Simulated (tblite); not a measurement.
# Run report: C₄H₁₃GeNP (charge −1), geometry relaxation (part 1 of 2)

C₄H₁₃GeNP, charge −1, SMILES CCN(CC)[P-][GeH3], computed with GFN2-xTB geometry optimisation, gas phase (tblite 0.8.0).

It belongs to a series of runs on one base structure; here: GeMe3 replaced by NEt2.

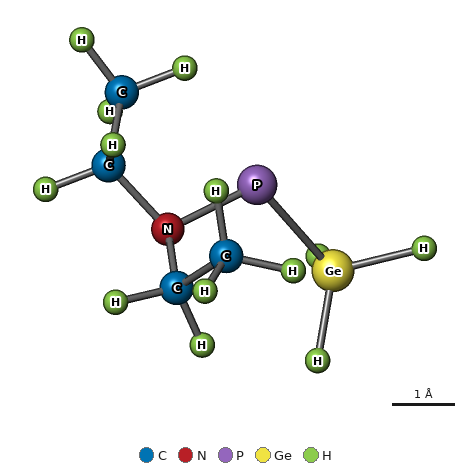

Fig. 1: The input geometry (ball-and-stick view, seen at a tilt). Sticks mark near contacts.

**Results in brief**

- outcome: converged
- total energy: −619.5257 eV
- hardware: 1 CPU thread, shared host
- wall time: 1.3 s
- peak memory: 0.18 GiB

**Input**
```
{"job": {"kind": "relax", "xc": "GFN2-xTB", "basis": "xTB"}, "charge": -1, "multiplicity": 1}
C     -0.742700    -2.074600     0.221600
C     -0.340600    -1.168400    -0.938300
N     -0.172900     0.195600    -0.551000
C     -1.430600     0.901000    -0.342400
C     -1.207500     2.147500     0.481000
P      0.857900     0.466600     0.803200
Ge     3.030300     0.177700     0.303000
H     -1.420100    -1.601200     0.947800
H      0.144100    -2.545300     0.732700
H     -1.298300    -2.927500    -0.232000
H     -1.182000    -1.250300    -1.660700
H      0.569300    -1.530600    -1.440900
H     -1.854300     1.195800    -1.329400
H     -2.172700     0.262500     0.176000
H     -0.703800     1.950100     1.443800
H     -0.569200     2.823100    -0.095100
H     -2.173000     2.639200     0.754000
H      3.699700    -0.400400     1.595400
H      3.243600    -0.788600    -0.866500
H      3.717500     1.538400    -0.005100
```

The first line tells a small driver script what to run in tblite; the rest is the geometry in Å.

Run as:
```bash
OMP_NUM_THREADS=1 python <driver script> task.json out
```

**What the program printed**
```
step      E/eV     max force
  0    -618.29964    2.870
  1    -618.56336    1.480
  2    -618.71059    1.050
  3    -618.80562    1.155
  4    -618.93615    1.265
  5    -619.01855    1.168
  6    -619.09327    0.688
  7    -619.14061    0.447
  8    -619.17028    0.471
  9    -619.19383    0.376
 10    -619.20746    0.279
 11    -619.21938    0.271
 12    -619.23215    0.352
 13    -619.24327    0.373
 14    -619.25268    0.308
 15    -619.26087    0.231
 16    -619.26845    0.231
 17    -619.27539    0.189
 18    -619.28144    0.178
 19    -619.28794    0.225
 20    -619.29613    0.254
 21    -619.30471    0.295
 22    -619.31180    0.231
 23    -619.31729    0.157
 24    -619.32191    0.143
 25    -619.32644    0.180
 26    -619.33080    0.161
 27    -619.33439    0.110
 28    -619.33754    0.119
 29    -619.34141    0.147
 30    -619.34654    0.210
 31    -619.35255    0.206
 32    -619.35886    0.178
 33    -619.36527    0.201
 34    -619.37198    0.217
 35    -619.37933    0.203
 36    -619.38700    0.171
 37    -619.39400    0.168
 38    -619.40030    0.185
 39    -619.40688    0.190
 40    -619.41347    0.193
 41    -619.41665    0.295
 42    -619.42189    0.170
 43    -619.42518    0.113
 44    -619.42812    0.101
 45    -619.43012    0.088
 46    -619.43277    0.099
 47    -619.43509    0.137
 48    -619.43749    0.135
 49    -619.43977    0.097
 50    -619.44192    0.111
 51    -619.44401    0.129
 52    -619.44610    0.124
 53    -619.44823    0.110
 54    -619.45032    0.142
 55    -619.45219    0.172
 56    -619.45487    0.155
 57    -619.45919    0.101
 58    -619.46198    0.128
 59    -619.46553    0.133
 60    -619.46813    0.120
 61    -619.47068    0.131
 62    -619.47250    0.104
 63    -619.47409    0.089
 64    -619.47555    0.088
 65    -619.47687    0.111
 66    -619.47807    0.099
 67    -619.47928    0.081
 68    -619.48078    0.081
 69    -619.48171    0.086
 70    -619.48303    0.078
 71    -619.48424    0.077
 72    -619.48554    0.075
 73    -619.48677    0.082
 74    -619.48807    0.080
 75    -619.48940    0.080
 76    -619.49077    0.081
 77    -619.49220    0.108
 78    -619.49367    0.102
 79    -619.49507    0.081
 80    -619.49629    0.086
 81    -619.49731    0.080
 82    -619.49821    0.091
 83    -619.49916    0.080
 84    -619.50012    0.065
 85    -619.50098    0.066
 86    -619.50177    0.069
 87    -619.50264    0.076
 88    -619.50386    0.076
 89    -619.50500    0.078
 90    -619.50604    0.065
 91    -619.50674    0.056
 92    -619.50727    0.048
 93    -619.50790    0.053
 94    -619.50863    0.053
 95    -619.50934    0.050
 96    -619.50982    0.037
 97    -619.51018    0.048
 98    -619.51062    0.062
 99    -619.51125    0.064
100    -619.51199    0.063
101    -619.51266    0.052
102    -619.51319    0.059
103    -619.51371    0.050
104    -619.51431    0.050
105    -619.51489    0.057
106    -619.51535    0.058
107    -619.51577    0.051
108    -619.51630    0.046
109    -619.51696    0.059
110    -619.51745    0.043
111    -619.51774    0.030
112    -619.51793    0.030
113    -619.51815    0.028
114    -619.51843    0.036
115    -619.51874    0.034
116    -619.51903    0.045
117    -619.51927    0.038
118    -619.51944    0.037
119    -619.51955    0.023
120    -619.51963    0.019
121    -619.51970    0.019
122    -619.51980    0.018
123    -619.51993    0.020
124    -619.52009    0.024
125    -619.52030    0.028
126    -619.52056    0.040
127    -619.52083    0.043
128    -619.52105    0.032
129    -619.52120    0.026
130    -619.52138    0.036
131    -619.52160    0.049
132    -619.52188    0.053
133    -619.52222    0.050
134    -619.52261    0.049
135    -619.52304    0.050
136    -619.52352    0.056
137    -619.52406    0.054
138    -619.52455    0.049
139    -619.52491    0.033
140    -619.52517    0.044
141    -619.52537    0.029
142    -619.52550    0.024
143    -619.52557    0.018
144    -619.52562    0.014
145    -619.52565    0.010
146    -619.52567    0.010
147    -619.52570    0.011
148    -619.52572    0.011
149    -619.52574    0.007
```

**Trajectory as extended XYZ (Å, eV, eV/Å), 11 of the 150 frames kept, from step=0 to step=149**
```
20
Properties=species:S:1:pos:R:3:forces:R:3 step=0 energy=-618.29964
C    -0.7427   -2.0746    0.2216    0.2020  -2.0270   0.1040
C    -0.3406   -1.1684   -0.9383   -0.7750  -0.3860   0.0240
N    -0.1729    0.1956   -0.5510   -0.1780   0.7630  -1.2050
C    -1.4306    0.9010   -0.3424   -0.1000  -0.0870   0.0870
C    -1.2075    2.1475    0.4810   -0.9470   1.1920   0.6150
P     0.8579    0.4666    0.8032    1.9000  -0.5300   2.0850
Ge    3.0303    0.1777    0.3030   -1.5720   0.0300  -0.0250
H    -1.4201   -1.6012    0.9478    0.5980   0.0060  -0.3260
H     0.1441   -2.5453    0.7327   -0.8480   0.8760  -0.2820
H    -1.2983   -2.9275   -0.2320    0.1500   0.2210   0.3730
H    -1.1820   -1.2503   -1.6607    0.3090   0.3610  -0.1310
H     0.5693   -1.5306   -1.4409   -0.1210   0.1090   0.2790
H    -1.8543    1.1958   -1.3294    0.1220  -0.2610   0.2180
H    -2.1727    0.2625    0.1760    0.0300   0.0560  -0.1610
H    -0.7038    1.9501    1.4438   -0.3930  -0.0350  -0.6600
H    -0.5692    2.8231   -0.0951   -0.1980  -0.0040   0.2440
H    -2.1730    2.6392    0.7540    0.3690  -0.1550  -0.5730
H     3.6997   -0.4004    1.5954    0.1670   0.2520  -0.6040
H     3.2436   -0.7886   -0.8665    0.7280   0.0430  -0.0220
H     3.7175    1.5384   -0.0051    0.5560  -0.4240  -0.0420
20
Properties=species:S:1:pos:R:3:forces:R:3 step=15 energy=-619.26087
C    -0.7837   -2.1592    0.1778   -0.0300  -0.0630  -0.0210
C    -0.3719   -1.1377   -0.8905   -0.0050  -0.1370   0.0350
N    -0.1450    0.1934   -0.3583   -0.1690  -0.1010   0.0920
C    -1.4054    0.9071   -0.2770   -0.0350   0.1230   0.0340
C    -1.2978    2.2338    0.4500   -0.0130   0.1200   0.0470
P     0.8635    0.1694    1.1081    0.0910   0.1380   0.0900
Ge    2.9454    0.1744    0.2492   -0.0800   0.0450   0.0490
H    -1.4336   -1.6675    0.9032   -0.0050  -0.0830  -0.0660
H     0.1146   -2.4807    0.7040   -0.1620  -0.0280  -0.0180
H    -1.3061   -3.0233   -0.2387    0.0890   0.0500  -0.0790
H    -1.1363   -1.0768   -1.6822    0.0220   0.0240   0.0570
H     0.5635   -1.4598   -1.3553    0.0790  -0.0590  -0.0260
H    -1.7278    1.0735   -1.3205   -0.0390   0.0540   0.0270
H    -2.2169    0.3248    0.2105    0.2180  -0.0730  -0.0230
H    -0.8648    2.0503    1.4317   -0.0050   0.0290  -0.0330
H    -0.6423    2.9149   -0.0860    0.0200  -0.0250  -0.0180
H    -2.2830    2.6877    0.5663    0.0030   0.0130  -0.0650
H     3.8073   -0.3658    1.4043    0.0960   0.0290  -0.0200
H     3.4639   -0.7546   -0.8773   -0.0240  -0.0590  -0.0560
H     3.8514    1.4068   -0.1223   -0.0520   0.0020  -0.0080
20
Properties=species:S:1:pos:R:3:forces:R:3 step=30 energy=-619.34654
C    -0.8372   -2.2427    0.1278    0.0040   0.0080  -0.0330
C    -0.3328   -1.1385   -0.8103    0.0450   0.0850   0.0160
N    -0.1189    0.1776   -0.2377   -0.0300   0.0180   0.1360
C    -1.3663    0.9208   -0.2006    0.0050  -0.0680   0.0460
C    -1.2889    2.3033    0.4326    0.0470  -0.1130  -0.0770
P     0.8955    0.1883    1.2298   -0.2100  -0.0130  -0.0020
Ge    2.9332    0.1818    0.2723    0.1220  -0.0290   0.0040
H    -1.6359   -1.8824    0.7720   -0.0460   0.0960  -0.0530
H    -0.0300   -2.5900    0.7656    0.0450   0.0720   0.0070
H    -1.2113   -3.0755   -0.4655   -0.0070  -0.0880   0.0010
H    -1.0546   -1.0184   -1.6338    0.0780  -0.0420  -0.0520
H     0.6268   -1.4572   -1.2341   -0.0230  -0.0130   0.0040
H    -1.6913    1.0312   -1.2537    0.0130   0.0200   0.0850
H    -2.1603    0.3493    0.3144   -0.0220   0.0020   0.0480
H    -0.9467    2.2208    1.4625    0.0030  -0.0300  -0.0860
H    -0.5831    2.9206   -0.1188   -0.0180  -0.0040   0.0540
H    -2.2830    2.7591    0.4084    0.1330   0.0220   0.0000
H     4.0031   -0.2832    1.2926   -0.0800  -0.0010   0.0090
H     3.3367   -0.7713   -0.8875   -0.0380  -0.0150  -0.0320
H     3.7401    1.4169   -0.2389   -0.0210   0.0940  -0.0760
20
Properties=species:S:1:pos:R:3:forces:R:3 step=45 energy=-619.43012
C    -0.8906   -2.2739    0.0342    0.0050   0.0370   0.0180
C    -0.2504   -1.1452   -0.7821   -0.0180  -0.0040   0.0090
N    -0.1400    0.1346   -0.1181    0.0760  -0.0070   0.0060
C    -1.3782    0.8792   -0.0846    0.0470  -0.0520   0.0050
C    -1.1781    2.3002    0.4163    0.0280   0.0040  -0.0220
P     0.8444    0.1222    1.3598   -0.0230  -0.0210  -0.0160
Ge    2.8307    0.2477    0.2943   -0.0280  -0.0100  -0.0420
H    -1.8572   -1.9581    0.4268    0.0160  -0.0340  -0.0410
H    -0.2310   -2.4981    0.8708   -0.0730   0.0370   0.0170
H    -1.0245   -3.1747   -0.5681    0.0200   0.0850  -0.0100
H    -0.8116   -0.9901   -1.7176   -0.0400  -0.0240   0.0050
H     0.7682   -1.4501   -1.0489   -0.0530   0.0090   0.0150
H    -1.7578    0.9102   -1.1202   -0.0160   0.0030  -0.0030
H    -2.1580    0.3952    0.5305   -0.0290  -0.0390   0.0350
H    -0.8906    2.2774    1.4622    0.0400  -0.0250   0.0420
H    -0.3762    2.7729   -0.1425    0.0350   0.0050  -0.0390
H    -2.0933    2.8800    0.3025   -0.0550  -0.0010  -0.0200
H     4.0295   -0.1481    1.1778    0.0350   0.0270   0.0260
H     3.0804   -0.7496   -0.8690    0.0590  -0.0210  -0.0290
H     3.4792    1.4790   -0.4273   -0.0250   0.0310   0.0440
20
Properties=species:S:1:pos:R:3:forces:R:3 step=60 energy=-619.46813
C    -0.9790   -2.2604   -0.0136   -0.0540  -0.0130   0.0010
C    -0.2511   -1.1573   -0.7802   -0.0180  -0.0030  -0.0320
N    -0.1133    0.1048   -0.0965   -0.0180   0.0000  -0.0040
C    -1.3517    0.8424   -0.0087   -0.0270   0.0060  -0.0070
C    -1.1017    2.2884    0.3933    0.0060  -0.0360   0.0450
P     0.8657    0.0083    1.3824    0.0800   0.0060   0.0460
Ge    2.8276    0.2417    0.2862   -0.0980   0.0420   0.0540
H    -2.0306   -2.0083    0.1218    0.0050  -0.0350   0.0050
H    -0.5051   -2.3481    0.9639   -0.0390  -0.0230  -0.0340
H    -0.9001   -3.2072   -0.5490   -0.0370   0.0190   0.0500
H    -0.7648   -0.9635   -1.7347    0.0100  -0.0560  -0.0730
H     0.7630   -1.5063   -0.9947    0.0250   0.0100  -0.0360
H    -1.8170    0.8088   -1.0066    0.0090   0.0360  -0.0590
H    -2.0801    0.3964    0.6943    0.0350  -0.0050   0.0300
H    -0.7902    2.2956    1.4342    0.0520   0.0930  -0.0030
H    -0.2928    2.6997   -0.2085   -0.0810  -0.0300   0.0170
H    -2.0046    2.8917    0.2709    0.0670  -0.0580   0.0070
H     4.0891    0.0219    1.1460    0.0200   0.0140   0.0110
H     3.1945   -0.7098   -0.8943    0.0160   0.0420   0.0190
H     3.2371    1.5719   -0.4093    0.0490  -0.0090  -0.0380
```

Hardware: one thread of Arm Neoverse V1. The machine was shared with other jobs.
